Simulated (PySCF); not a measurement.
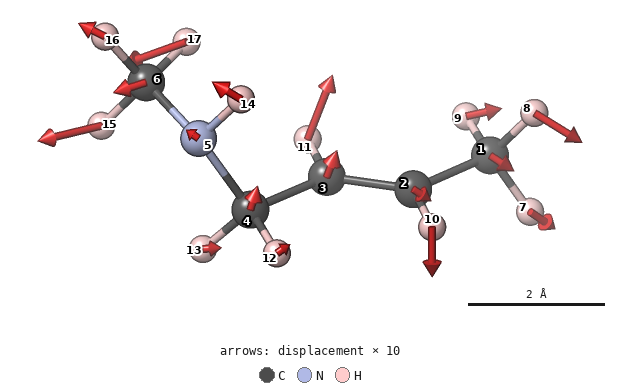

This is a relaxation of C₅H₁₁N. The starting structure is drawn; red arrows show the displacements, magnified 10 times. The two geometries are superimposed by the best rigid fit.

The picture is a ball-and-stick view, seen from a free direction.

The start comes from GFN2-xTB.

Method: PBE0-D3(BJ)/def2-SVP geometry optimisation, gas phase (PySCF). 

Atoms of which element are displaced furthest, and by how much?

Answer. Hydrogen: up to 0.11 Å, against 0.05 Å for carbon.

Describe the change and its energy.

Answer. The largest move after the best rigid fit is that of H17, 0.11 Å. Largest moves by element: H 0.11 Å, C 0.05 Å, N 0.02 Å. Among the contacts that change: C2–H10 1.083 → 1.099 Å, C2–C3 1.323 → 1.337 Å, C1–H7 1.090 → 1.103 Å, C4–H13 1.095 → 1.105 Å. Over 4 geometry steps the energy falls by 1.25 kcal/mol. The largest force component goes from 0.82 to 0.018 eV/Å. The run took roughly 50 core-seconds on a shared host.
